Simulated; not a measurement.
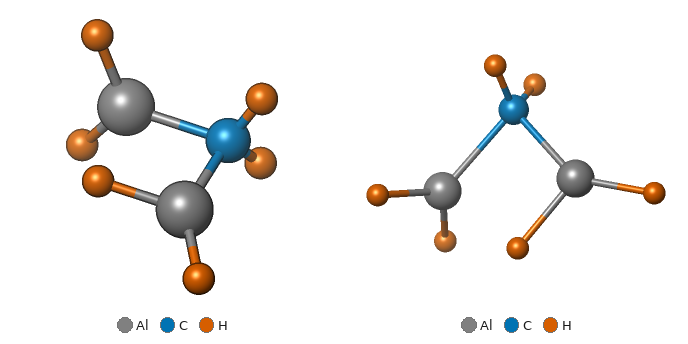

Figure made from data computed with an electronic-structure code.

Both panels show the same species.

**Give the formula.**

CH₆Al₂, 9 atoms: 1 carbon, 6 hydrogen and 2 aluminium.

**Count the bonded pairs by element.**

4 Al–H, 2 C–Al, 2 C–H. Sticks follow a distance rule.

Cost: the run behind this (9 atoms in its input) took 19 s on 2 threads of Arm Neoverse V2. The host was shared, and the program was a development build.
